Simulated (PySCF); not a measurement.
C4H4O4: excited-state calculation

- system: C4H4O4
- method: TDA wB97X/6-31G*, vertical, IEF-PCM methanol (non-equilibrium linear response), core orbitals frozen in the response (PySCF 2.14.0)

The geometry comes from this level: GFN2-xTB. It belongs to a series of runs on one base structure; here: solvent methanol; wB97X/6-31G*; 12 states, TDA; grid level 3; aux def2-universal-jkfit.

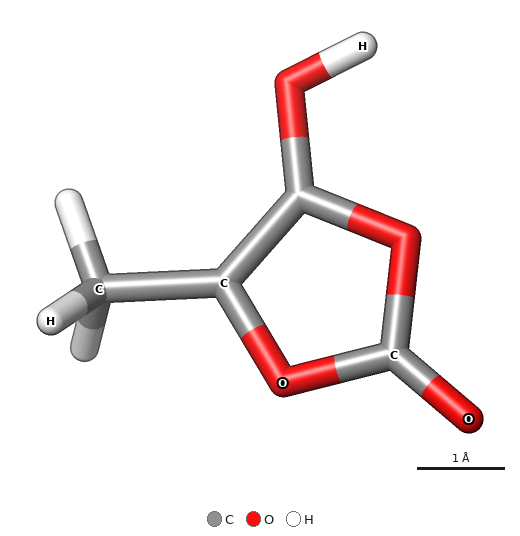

**Figure 1.** The structure (stick view, seen at a tilt). Bond lengths as drawn: C–C 1.34 to 1.48 Å, C–H 1.09 Å, C–O 1.19 to 1.39 Å and H–O 0.97 Å.

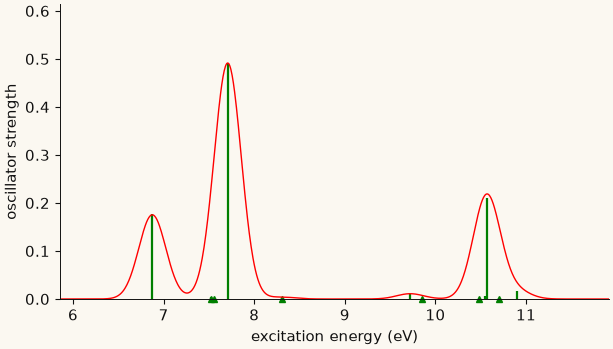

**Figure 2.** Computed excitations as sticks (degenerate states added up, dark ones marked on the axis), with a Gaussian envelope of 0.35 eV full width at half maximum, scaled to the tallest. Of the 12 states the lowest lies at 6.88 eV (f = 0.176); the strongest line is at 7.71 eV, or 161 nm (f = 0.491).

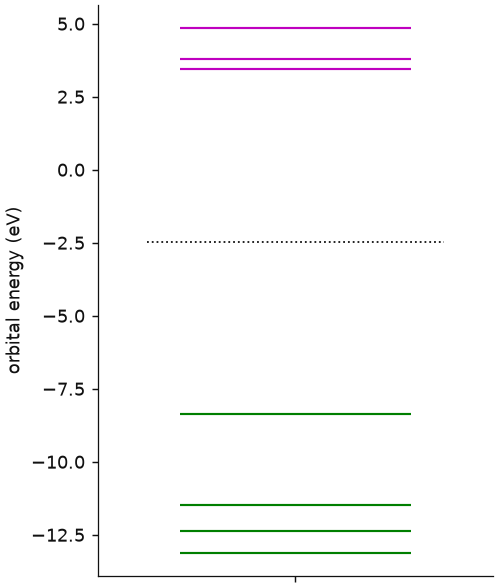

**Figure 3.** Orbital energies near the frontier; the dotted line parts filled from empty levels, and levels within 0.02 eV of each other stand side by side. Highest filled −8.36 eV, lowest empty 3.44 eV, 11.80 eV apart.

The input and output of the run follow.

Input file:
```
{"job": {"kind": "uv", "xc": "wB97X", "basis": "6-31G*", "solvent": "methanol", "nstates": 12, "ntriplets": 0, "tda": true, "grid": 3, "scf": {"aux": "def2-universal-jkfit"}}, "charge": 0, "multiplicity": 1}
C     -1.641914    -0.825295    -0.011042
C     -0.252395    -0.314181     0.012032
O      0.810745    -1.203335     0.128643
C      1.950525    -0.502463     0.122665
O      3.050606    -0.939671     0.203816
O      1.648564     0.824677     0.005522
C      0.278363     0.915332    -0.061919
O     -0.288734     2.116450    -0.181472
H     -1.771430    -1.522558    -0.836921
H     -2.321689     0.012494    -0.128454
H     -1.866068    -1.352019     0.914970
H      0.404627     2.789884    -0.193869
```

The first line tells a small driver script what to run in PySCF; the rest is the geometry in Å.

Run as:
```bash
OMP_NUM_THREADS=1 python <driver script> task.json out
```

The program's output:
```
final grid: 152032 points
cycle   1  E = -455.3585769827  dE =  2.190e+00  |g| = 1.126e+00  |ddm| = 3.724e+00
cycle   2  E = -455.3355495227  dE =  2.303e-02  |g| = 1.254e+00  |ddm| = 1.457e+00
cycle   3  E = -455.6061047852  dE = -2.706e-01  |g| = 1.117e-01  |ddm| = 7.758e-01
cycle   4  E = -455.6078677061  dE = -1.763e-03  |g| = 6.324e-02  |ddm| = 1.098e-01
cycle   5  E = -455.6086000375  dE = -7.323e-04  |g| = 7.130e-03  |ddm| = 4.404e-02
cycle   6  E = -455.6086161387  dE = -1.610e-05  |g| = 2.276e-03  |ddm| = 1.173e-02
cycle   7  E = -455.6086175603  dE = -1.422e-06  |g| = 1.037e-03  |ddm| = 2.987e-03
cycle   8  E = -455.6086178850  dE = -3.248e-07  |g| = 2.784e-04  |ddm| = 1.401e-03
cycle   9  E = -455.6086179116  dE = -2.657e-08  |g| = 1.187e-04  |ddm| = 4.252e-04
cycle  10  E = -455.6086179159  dE = -4.296e-09  |g| = 4.279e-05  |ddm| = 1.644e-04
cycle  11  E = -455.6086179165  dE = -6.237e-10  |g| = 1.340e-05  |ddm| = 6.386e-05
converged SCF energy = -455.6086179165

Static polarisability (au): isotropic 60.080, principal 34.579 70.997 74.662

Singlet excitations
state   eV       nm        f      main configurations
  1   6.8753    180.3   0.17610   H->L 0.94
  2   7.5202    164.9   0.00465   H->L+2 0.74, H->L+3 0.17
  3   7.5558    164.1   0.00002   H-1->L 0.95
  4   7.7081    160.8   0.49150   H->L+1 0.89
  5   8.3044    149.3   0.00399   H->L+3 0.75, H->L+2 0.17
  6   9.7204    127.6   0.01101   H->L+4 0.79
  7   9.8549    125.8   0.00012   H->L+5 0.71, H->L+7 0.13
  8  10.4823    118.3   0.00051   H-1->L+1 0.78
  9  10.5433    117.6   0.00722   H->L+8 0.58, H->L+7 0.17
 10  10.5682    117.3   0.20978   H-2->L 0.74
 11  10.6972    115.9   0.00150   H-5->L 0.92
 12  10.8985    113.8   0.01651   H->L+7 0.47, H->L+8 0.21, H->L+5 0.14
```

Summary:

- outcome: converged
- total energy: −455.608618 hartree
- HOMO: −8.36 eV
- LUMO: 3.44 eV
- dipole moment: 4.95 D
- mean polarisability: 60.08 a.u.
- lowest excitation: 6.88 eV
- hardware: 1 CPU thread, shared host
- wall time: 24 s
- peak memory: 0.68 GiB

Notes:

Settings chosen away from the usual ones: solvent methanol; wB97X/6-31G*; 12 states, TDA; grid level 3; aux def2-universal-jkfit.

Hardware: one thread of Intel Xeon Platinum 8259CL. The machine was shared with other jobs.
